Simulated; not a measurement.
## Single-point calculation, with input and output: Mg43Zn53O96

System: Mg43Zn53O96 (P1, 192 atoms in the cell).
Method: DFT, HSE06 with spin-orbit coupling, PAW, plane waves.

The structure was built on a prototype by a generator; it need not be a known phase. The run did not end well.

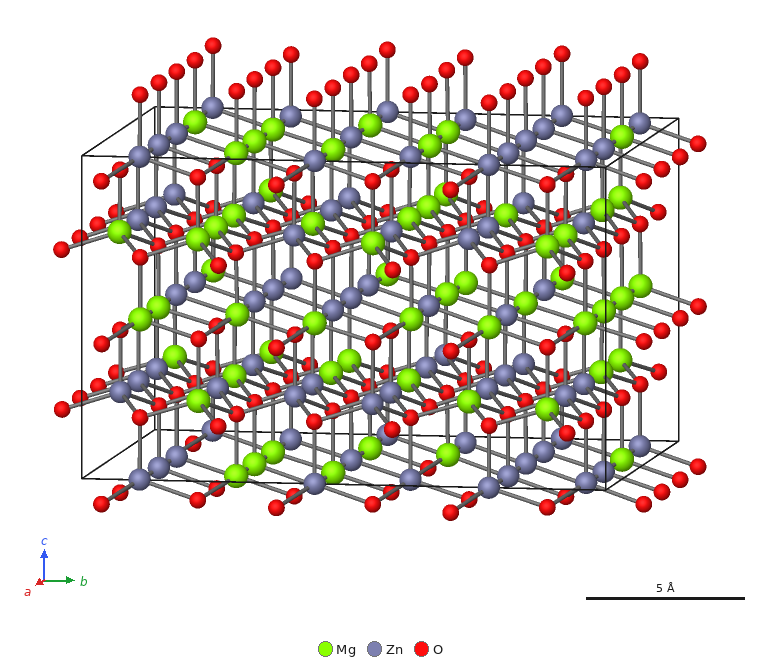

Figure 1. The structure (ball-and-stick view of the cell of the calculation, seen slightly off an axis; bonded neighbours outside the cell are drawn too).

What the run reported:

| quantity | value |
| --- | --- |
| outcome | stopped at the time limit |
| space group (tolerance 0.01 Å) | P1 (1) |
| hardware | 1 × NVIDIA GB300 Max-Q, 8 threads of Arm Neoverse-V2, 125 GiB of memory available, shared host |
| wall time | 28 min (CPU time 2.2 h) |

Diagnosis:

The run was cut off by its time limit, so the output is incomplete.

Input:
```yaml
crystal:
  lattice:
    - [12.992815, 0.000000, 0.000000]
    - [0.000000, 16.909873, 0.000000]
    - [0.000000, 0.000000, 10.334757]
  atoms:
    - { symbol: Mg, position: [0.126956, 0.055838, 0.246819] }
    - { symbol: Mg, position: [0.000188, 0.222617, 0.248763] }
    - { symbol: Mg, position: [0.001796, 0.221683, 0.749490] }
    - { symbol: Mg, position: [0.126659, 0.389056, 0.246632] }
    - { symbol: Mg, position: [0.999490, 0.555906, 0.749247] }
    - { symbol: Mg, position: [0.499403, 0.221797, 0.250044] }
    - { symbol: Mg, position: [0.499269, 0.220613, 0.746963] }
    - { symbol: Mg, position: [0.375560, 0.388791, 0.246999] }
    - { symbol: Mg, position: [0.248943, 0.557238, 0.747219] }
    - { symbol: Mg, position: [0.000656, 0.888932, 0.247034] }
    - { symbol: Mg, position: [0.998969, 0.888765, 0.750561] }
    - { symbol: Mg, position: [0.874608, 0.054361, 0.747252] }
    - { symbol: Mg, position: [0.749707, 0.221226, 0.747884] }
    - { symbol: Mg, position: [0.624182, 0.388825, 0.746524] }
    - { symbol: Mg, position: [0.502805, 0.555227, 0.249271] }
    - { symbol: Mg, position: [0.498712, 0.555463, 0.749015] }
    - { symbol: Mg, position: [0.375253, 0.723049, 0.746993] }
    - { symbol: Mg, position: [0.251214, 0.887362, 0.248212] }
    - { symbol: Mg, position: [0.248368, 0.889223, 0.749651] }
    - { symbol: Mg, position: [0.874243, 0.721825, 0.245726] }
    - { symbol: Mg, position: [0.750039, 0.888721, 0.746712] }
    - { symbol: Mg, position: [0.001868, 0.111798, 0.497710] }
    - { symbol: Mg, position: [0.250159, 0.111767, 0.994348] }
    - { symbol: Mg, position: [0.000234, 0.444532, 0.497524] }
    - { symbol: Mg, position: [0.374692, 0.277949, 0.996578] }
    - { symbol: Mg, position: [0.249541, 0.446217, 0.996373] }
    - { symbol: Mg, position: [0.124880, 0.611345, 0.495299] }
    - { symbol: Mg, position: [0.999722, 0.778284, 0.497037] }
    - { symbol: Mg, position: [0.747900, 0.111283, 0.495744] }
    - { symbol: Mg, position: [0.624804, 0.277434, 0.997999] }
    - { symbol: Mg, position: [0.374929, 0.610191, 0.498756] }
    - { symbol: Mg, position: [0.373995, 0.612106, 0.000575] }
    - { symbol: Mg, position: [0.125313, 0.944718, 0.497710] }
    - { symbol: Mg, position: [0.874435, 0.279416, 0.499073] }
    - { symbol: Mg, position: [0.875319, 0.277326, 0.999315] }
    - { symbol: Mg, position: [0.750304, 0.445173, 0.996232] }
    - { symbol: Mg, position: [0.626505, 0.612608, 0.995998] }
    - { symbol: Mg, position: [0.500971, 0.777981, 0.495060] }
    - { symbol: Mg, position: [0.375307, 0.944569, 0.497777] }
    - { symbol: Mg, position: [0.377141, 0.944766, 0.998234] }
    - { symbol: Mg, position: [0.872792, 0.611738, 0.496678] }
    - { symbol: Mg, position: [0.623255, 0.944380, 0.495327] }
    - { symbol: Mg, position: [0.875559, 0.943935, 0.496507] }
    - { symbol: Zn, position: [0.122556, 0.054380, 0.748880] }
    - { symbol: Zn, position: [0.374906, 0.055973, 0.247095] }
    - { symbol: Zn, position: [0.375930, 0.054287, 0.748027] }
    - { symbol: Zn, position: [0.251797, 0.222198, 0.246398] }
    - { symbol: Zn, position: [0.248962, 0.223002, 0.747484] }
    - { symbol: Zn, position: [0.123774, 0.388443, 0.749785] }
    - { symbol: Zn, position: [0.998833, 0.554703, 0.250839] }
    - { symbol: Zn, position: [0.623763, 0.055846, 0.247158] }
    - { symbol: Zn, position: [0.625939, 0.054733, 0.746971] }
    - { symbol: Zn, position: [0.374779, 0.389219, 0.749966] }
    - { symbol: Zn, position: [0.251057, 0.553726, 0.250636] }
    - { symbol: Zn, position: [0.125573, 0.721899, 0.248230] }
    - { symbol: Zn, position: [0.123977, 0.721330, 0.746329] }
    - { symbol: Zn, position: [0.874639, 0.056196, 0.251419] }
    - { symbol: Zn, position: [0.749003, 0.224449, 0.250785] }
    - { symbol: Zn, position: [0.625095, 0.388254, 0.249508] }
    - { symbol: Zn, position: [0.373730, 0.720775, 0.250711] }
    - { symbol: Zn, position: [0.872915, 0.389471, 0.249562] }
    - { symbol: Zn, position: [0.876738, 0.388118, 0.748735] }
    - { symbol: Zn, position: [0.748607, 0.554706, 0.248326] }
    - { symbol: Zn, position: [0.751631, 0.556754, 0.748349] }
    - { symbol: Zn, position: [0.626006, 0.721717, 0.247754] }
    - { symbol: Zn, position: [0.625129, 0.723510, 0.746727] }
    - { symbol: Zn, position: [0.499375, 0.889139, 0.248900] }
    - { symbol: Zn, position: [0.501304, 0.889047, 0.747464] }
    - { symbol: Zn, position: [0.875340, 0.721471, 0.749280] }
    - { symbol: Zn, position: [0.749069, 0.888488, 0.250093] }
    - { symbol: Zn, position: [0.998989, 0.110152, 0.001002] }
    - { symbol: Zn, position: [0.249235, 0.111196, 0.499011] }
    - { symbol: Zn, position: [0.124899, 0.278330, 0.496962] }
    - { symbol: Zn, position: [0.125057, 0.276968, 0.998997] }
    - { symbol: Zn, position: [0.998438, 0.444366, 0.999843] }
    - { symbol: Zn, position: [0.499073, 0.110566, 0.497484] }
    - { symbol: Zn, position: [0.499987, 0.111376, 0.996440] }
    - { symbol: Zn, position: [0.373941, 0.278355, 0.500462] }
    - { symbol: Zn, position: [0.249577, 0.442691, 0.500847] }
    - { symbol: Zn, position: [0.125458, 0.610654, 0.000464] }
    - { symbol: Zn, position: [0.001025, 0.777363, 0.000158] }
    - { symbol: Zn, position: [0.750286, 0.112238, 0.999777] }
    - { symbol: Zn, position: [0.624200, 0.277413, 0.501710] }
    - { symbol: Zn, position: [0.498786, 0.444368, 0.499666] }
    - { symbol: Zn, position: [0.502194, 0.445121, 0.997865] }
    - { symbol: Zn, position: [0.249459, 0.778266, 0.498493] }
    - { symbol: Zn, position: [0.250676, 0.777488, 0.997464] }
    - { symbol: Zn, position: [0.125269, 0.943523, 0.001755] }
    - { symbol: Zn, position: [0.750021, 0.444698, 0.499670] }
    - { symbol: Zn, position: [0.625037, 0.610442, 0.500342] }
    - { symbol: Zn, position: [0.499998, 0.778450, 0.998927] }
    - { symbol: Zn, position: [0.875541, 0.610284, 0.999775] }
    - { symbol: Zn, position: [0.751470, 0.776466, 0.496879] }
    - { symbol: Zn, position: [0.749152, 0.779305, 0.997584] }
    - { symbol: Zn, position: [0.626192, 0.944350, 0.998532] }
    - { symbol: Zn, position: [0.874040, 0.945326, 0.001835] }
    - { symbol: O, position: [0.000297, 0.111167, 0.193216] }
    - { symbol: O, position: [0.999246, 0.111256, 0.689242] }
    - { symbol: O, position: [0.250635, 0.111560, 0.185968] }
    - { symbol: O, position: [0.249314, 0.110718, 0.691997] }
    - { symbol: O, position: [0.125405, 0.277724, 0.190818] }
    - { symbol: O, position: [0.124805, 0.278296, 0.689000] }
    - { symbol: O, position: [0.999760, 0.443949, 0.192240] }
    - { symbol: O, position: [0.000266, 0.444986, 0.689046] }
    - { symbol: O, position: [0.499755, 0.111477, 0.188802] }
    - { symbol: O, position: [0.500128, 0.109971, 0.689158] }
    - { symbol: O, position: [0.376217, 0.278079, 0.188133] }
    - { symbol: O, position: [0.374883, 0.278058, 0.691980] }
    - { symbol: O, position: [0.250937, 0.444218, 0.187504] }
    - { symbol: O, position: [0.249245, 0.444922, 0.693257] }
    - { symbol: O, position: [0.125188, 0.610066, 0.192900] }
    - { symbol: O, position: [0.123729, 0.610821, 0.687033] }
    - { symbol: O, position: [0.999980, 0.777568, 0.191779] }
    - { symbol: O, position: [0.999396, 0.778154, 0.689078] }
    - { symbol: O, position: [0.749816, 0.112302, 0.192389] }
    - { symbol: O, position: [0.750368, 0.110822, 0.687540] }
    - { symbol: O, position: [0.623776, 0.277651, 0.189568] }
    - { symbol: O, position: [0.624377, 0.277289, 0.693476] }
    - { symbol: O, position: [0.500879, 0.444576, 0.190661] }
    - { symbol: O, position: [0.499321, 0.444792, 0.690821] }
    - { symbol: O, position: [0.376141, 0.610017, 0.192291] }
    - { symbol: O, position: [0.374854, 0.611754, 0.690388] }
    - { symbol: O, position: [0.250506, 0.776752, 0.189308] }
    - { symbol: O, position: [0.249319, 0.778325, 0.691012] }
    - { symbol: O, position: [0.126424, 0.944218, 0.193520] }
    - { symbol: O, position: [0.123813, 0.943833, 0.689391] }
    - { symbol: O, position: [0.875033, 0.278204, 0.190983] }
    - { symbol: O, position: [0.875690, 0.276726, 0.691108] }
    - { symbol: O, position: [0.748913, 0.444264, 0.188006] }
    - { symbol: O, position: [0.750514, 0.444695, 0.692137] }
    - { symbol: O, position: [0.625578, 0.611523, 0.187207] }
    - { symbol: O, position: [0.624573, 0.611198, 0.692574] }
    - { symbol: O, position: [0.499344, 0.777307, 0.191784] }
    - { symbol: O, position: [0.500112, 0.778241, 0.686626] }
    - { symbol: O, position: [0.374825, 0.944454, 0.189578] }
    - { symbol: O, position: [0.374268, 0.943453, 0.689807] }
    - { symbol: O, position: [0.874426, 0.610359, 0.191714] }
    - { symbol: O, position: [0.875545, 0.611401, 0.687989] }
    - { symbol: O, position: [0.749785, 0.778383, 0.189039] }
    - { symbol: O, position: [0.750928, 0.777540, 0.689314] }
    - { symbol: O, position: [0.624871, 0.944458, 0.190533] }
    - { symbol: O, position: [0.625521, 0.944232, 0.686926] }
    - { symbol: O, position: [0.874388, 0.944861, 0.193405] }
    - { symbol: O, position: [0.875029, 0.943774, 0.688442] }
    - { symbol: O, position: [0.125430, 0.055460, 0.438133] }
    - { symbol: O, position: [0.124430, 0.054653, 0.941947] }
    - { symbol: O, position: [0.998893, 0.222864, 0.440399] }
    - { symbol: O, position: [0.999894, 0.221287, 0.941311] }
    - { symbol: O, position: [0.373950, 0.055605, 0.439284] }
    - { symbol: O, position: [0.375098, 0.055269, 0.939455] }
    - { symbol: O, position: [0.250066, 0.222128, 0.439403] }
    - { symbol: O, position: [0.249834, 0.222684, 0.938927] }
    - { symbol: O, position: [0.124869, 0.389015, 0.437960] }
    - { symbol: O, position: [0.124352, 0.388815, 0.942318] }
    - { symbol: O, position: [0.998806, 0.555855, 0.442788] }
    - { symbol: O, position: [0.000478, 0.555358, 0.940443] }
    - { symbol: O, position: [0.623838, 0.055229, 0.438603] }
    - { symbol: O, position: [0.625845, 0.055522, 0.939694] }
    - { symbol: O, position: [0.499148, 0.222283, 0.441692] }
    - { symbol: O, position: [0.499689, 0.222371, 0.938725] }
    - { symbol: O, position: [0.374642, 0.388607, 0.438805] }
    - { symbol: O, position: [0.375227, 0.389682, 0.942375] }
    - { symbol: O, position: [0.250012, 0.554272, 0.442902] }
    - { symbol: O, position: [0.250186, 0.556717, 0.938472] }
    - { symbol: O, position: [0.124902, 0.722424, 0.439911] }
    - { symbol: O, position: [0.125100, 0.721682, 0.939590] }
    - { symbol: O, position: [0.000564, 0.889026, 0.438962] }
    - { symbol: O, position: [0.999436, 0.888847, 0.942753] }
    - { symbol: O, position: [0.875007, 0.056006, 0.443665] }
    - { symbol: O, position: [0.874352, 0.055513, 0.939456] }
    - { symbol: O, position: [0.749719, 0.222891, 0.442852] }
    - { symbol: O, position: [0.750334, 0.222608, 0.939334] }
    - { symbol: O, position: [0.624567, 0.388532, 0.442367] }
    - { symbol: O, position: [0.626023, 0.388517, 0.938056] }
    - { symbol: O, position: [0.500111, 0.555332, 0.440672] }
    - { symbol: O, position: [0.500003, 0.556981, 0.941118] }
    - { symbol: O, position: [0.375039, 0.721533, 0.442690] }
    - { symbol: O, position: [0.375831, 0.722438, 0.938643] }
    - { symbol: O, position: [0.250427, 0.889187, 0.439886] }
    - { symbol: O, position: [0.251002, 0.889162, 0.941391] }
    - { symbol: O, position: [0.874730, 0.389674, 0.440900] }
    - { symbol: O, position: [0.874763, 0.388221, 0.940781] }
    - { symbol: O, position: [0.748773, 0.554983, 0.439817] }
    - { symbol: O, position: [0.750671, 0.556019, 0.939900] }
    - { symbol: O, position: [0.625682, 0.721150, 0.439505] }
    - { symbol: O, position: [0.624870, 0.723508, 0.938836] }
    - { symbol: O, position: [0.499206, 0.888720, 0.439743] }
    - { symbol: O, position: [0.501313, 0.888969, 0.939494] }
    - { symbol: O, position: [0.875868, 0.721944, 0.436737] }
    - { symbol: O, position: [0.875017, 0.722067, 0.942142] }
    - { symbol: O, position: [0.749289, 0.888540, 0.442024] }
    - { symbol: O, position: [0.750860, 0.889618, 0.938159] }
kpoints:
  mp_grid: { grid: [1, 1, 1] }
hamiltonian:
  xc: hse06
magnetization:
  noncollinear: true
  spin_orbit: true
scf:
  occupations: { method: fermi_dirac, width: 0.01 }
output:
  forces: true
  eigenvalues: true
  populations: true
  eigenstates: { kpoints: [[0, 0, 0]], e_range: [-6.0, 6.0], localisation: true }
```

Launch command:
```bash
dft run in.yaml --threads 8 --pin off --max-ram 118750MiB --runs-dir r --events-out ev --progress --plain --backend cuda --devices 0,
```

Output:
```
β_m=0.32  ⟨swp⟩=4.0  Hψ=5928  notcnv=0
SCF iter   3: F=—  HF=-313217.576534 eV  |F-HF|=—  |Δ(HF+E_count)|=   3.90e-5  Δρ=1.83e-5  dr2=4.00e-6  dr2_m=0.00e0 (ungated)  ethr=3.17e-10  |M|=0.00e0 ∫|m|=0.00e0 μB  |m|>n=0.0e0 m-floor=0.0e0 τ_xc=0.0e0  β_m=0.32  ⟨swp⟩=8.0  Hψ=7011  notcnv=0  defer=18
SCF iter   4: F=—  HF=-313217.576534 eV  |F-HF|=—  |Δ(HF+E_count)|=   3.51e-7  Δρ=9.27e-6  dr2=7.95e-7  dr2_m=0.00e0 (ungated)  ethr=2.29e-10  |M|=0.00e0 ∫|m|=0.00e0 μB  |m|>n=0.0e0 m-floor=0.0e0 τ_xc=0.0e0  β_m=0.47  ⟨swp⟩=5.0  Hψ=3908  notcnv=0  defer=6
SCF iter   5: F=—  HF=-313217.576534 eV  |F-HF|=—  |Δ(HF+E_count)|=   2.46e-7  Δρ=3.11e-6  dr2=1.37e-7  dr2_m=0.00e0 (ungated)  ethr=3.30e-11  |M|=0.00e0 ∫|m|=0.00e0 μB  |m|>n=0.0e0 m-floor=0.0e0 τ_xc=0.0e0  β_m=0.49  ⟨swp⟩=6.0  Hψ=3971  notcnv=0  defer=9
SCF iter   6: F=-313217.576535 eV  HF=-313217.576535 eV  |F-HF|=5.54e-8  |Δ(HF+E_count)|=   8.10e-7  Δρ=2.00e-6  dr2=7.03e-8  dr2_m=0.00e0 (ungated)  ethr=3.41e-11 (applied; sched 3.60e-12)  |M|=0.00e0 ∫|m|=0.00e0 μB  |m|>n=0.0e0 m-floor=0.0e0 τ_xc=0.0e0  ⟨swp⟩=9.0  Hψ=5221  notcnv=0  defer=56
SCF 3 converged in 6 iterations: F = -313217.576535 eV  dr2 = 7.03e-8
  Residual-converged pass: ⟨swp⟩=3.0  Hψ=4124  notcnv=0  max |occ|·‖R‖ = 2.9e-6 eV (tolerance 4.4e-6 eV)  dr2=7.37e-8  dr2_m=0.00e0 (ungated)  dr2_onsite=1.52e-8  max |Δocc| = 0.0e0
  greatest PAW one-centre occupation: 1.000 electrons in one spin orbital (limit 2), on the Mg atom at site 41 (counted from 0), in its partial waves of l = 0
hybrid outer 2: dexx = +4.181e-5 eV, tail = 6.10e-7 eV, Δε = 4.22e-3 eV (about 9.29e-5 eV left of the loop's levels), ΔF = 3.86e-3 eV/Å (tail 6.60e-4)
NSCF: frozen V_eff on 1 k-points
```
